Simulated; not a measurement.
## Electronic structure of BCl2HO···AlH3O in real space

The calculation's input:

```
crystal:
  periodic: [false, false, false]
  atoms:
    - { symbol: B, position_ang: [0.0, 0.0, 0.0] }
    - { symbol: O, position_ang: [0.0, 0.0, 1.76] }
    - { symbol: H, position_ang: [-0.9095, -0.2814, 2.0971] }
    - { symbol: Cl, position_ang: [1.6108, 0.0, -0.93] }
    - { symbol: Cl, position_ang: [-1.6108, 0.0, -0.93] }
    - { symbol: O, position_ang: [0.3647, 1.5813, 0.5392] }
    - { symbol: Al, position_ang: [1.6311, 1.9902, 1.7213] }
    - { symbol: H, position_ang: [2.5584, 0.8716, 2.2893] }
    - { symbol: H, position_ang: [1.8137, 3.4671, 2.1893] }
    - { symbol: H, position_ang: [0.2407, 1.0435, 1.5173] }
basis:
  gaussian: { orbitals: def2-SVP }
hamiltonian:
  xc: pbe0
relax:
  f_tol: 0.15
  max_steps: 25
  restrain:
    - { distance: [0, 5], at: 2.61, k: 30.0 }
    - { distance: [9, 1], at: 2.21, k: 30.0 }
    - { distance: [0, 1], at: 1.41, k: 30.0 }
    - { distance: [9, 5], at: 1.01, k: 30.0 }
output:
  orbitals: {}
```

Run with:

```sh
dft run input.yaml --threads 4 --pin off --max-ram 5120MiB --backend cpu --events-out ev --progress --plain --runs-dir out
```

The fields are those of the run's last geometry, not of the input's.

Not at a stationary point (largest force 1.2 eV/Å).

Level of theory: RKS PBE0/def2-SVP.

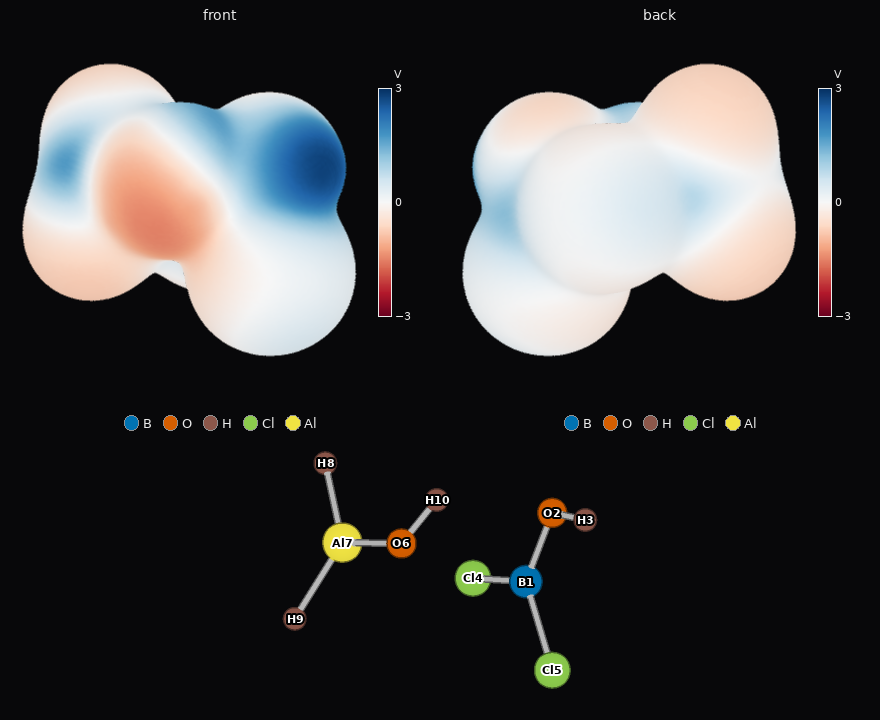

Figure 1. The molecular electrostatic potential painted on the density surface at 0.001 e/bohr³, seen from the front and from behind; the colour scale runs from red (negative) to blue (positive). The bare structure is drawn below in the same view.

Q: Which sites attract a positive test charge, and which a negative one?

A: A positive charge is drawn to the negative regions and a negative charge to the positive ones. The most negative region (about −1.5 V) lies over O6, the most positive (about +2.7 V) over H3. Cl4 shows a σ-hole: about +0.4 V at the tip opposite its bond, against about 0.0 V on its flanks. O6 is a likely acceptor of a hydrogen bond.

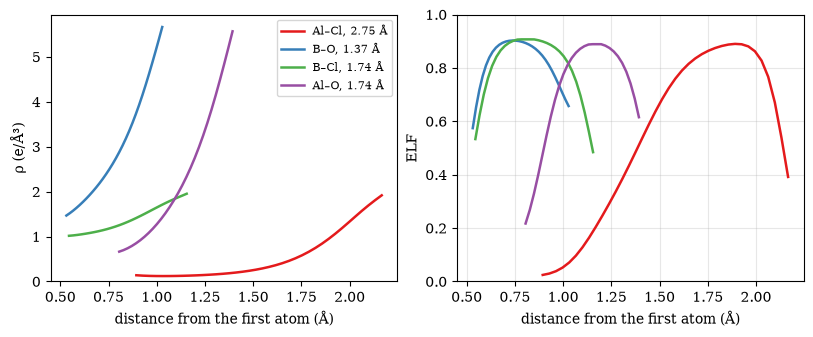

Figure 2. Electron density and ELF along straight lines between neighbouring atoms. The curves leave out the atomic cores.

Q: Compare the contacts.

A: Al7···Cl4 (2.75 Å): the density falls to about 0.12 e/Å³ on the way; the ELF peaks at about 0.90 in the valence shell of Cl, 0.9 Å from its nucleus, and is about 0.50 at the midpoint.
B–O (1.37 Å): the density is about 2.1 e/Å³ at the midpoint; the ELF peaks at about 0.90 between the atoms (a polar covalent bond).
B–Cl (1.74 Å): ρ is about 1.4 e/Å³ halfway; the ELF peaks at about 0.90 between the atoms, as expected for a shared but strongly polarised pair.
Al–O (1.74 Å): ρ at the midpoint is about 0.79 e/Å³; the ELF peaks at about 0.90 in the valence shell of O, 0.6 Å from its nucleus, and is about 0.40 at the midpoint.

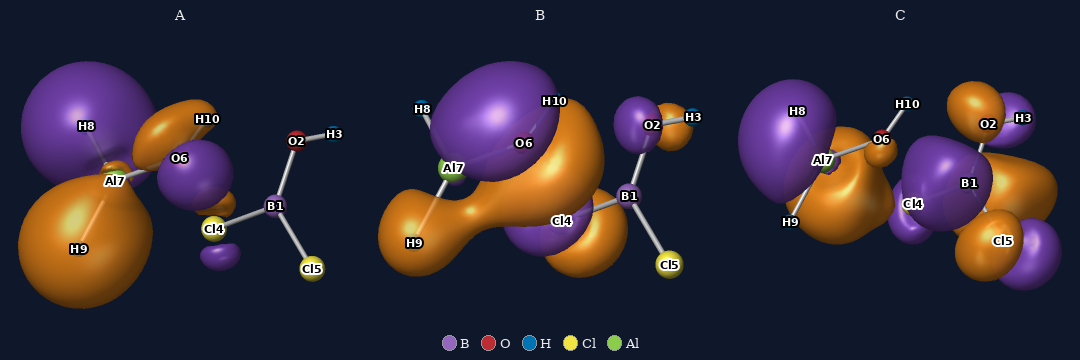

Figure 3. Three frontier orbitals at ±0.08 Å⁻³ᐟ² (orange and purple are the two phases), in no order.

Q: Which picture is the HOMO−1, the HOMO and the LUMO?

A: B is the HOMO−1 (−8.79 eV). It lies mainly on O6 (about 70 %) and Cl4 (about 10 %); largely a lone pair of O6. A is the HOMO (−7.99 eV). By Hirshfeld shares it lies mainly on H8 (about 35 %), Al7 (about 30 %), H9 (about 25 %) and O6 (about 10 %). C is the LUMO (−0.77 eV). Its weight (Hirshfeld) is mainly on B1 (about 35 %), Al7 (about 25 %), Cl5 (about 15 %), Cl4 (about 10 %) and O2 (about 10 %).

Q: What is the HOMO–LUMO gap?

A: 7.22 eV between the orbital energies.

The PBE0/def2-SVP relaxation behind this (10 atoms in its input) took 21 s (wall time) on 4 threads of AMD EPYC 9R45 (Zen 5), with a peak memory of 0.3 GiB. The host was shared with other jobs. The program was a development build.
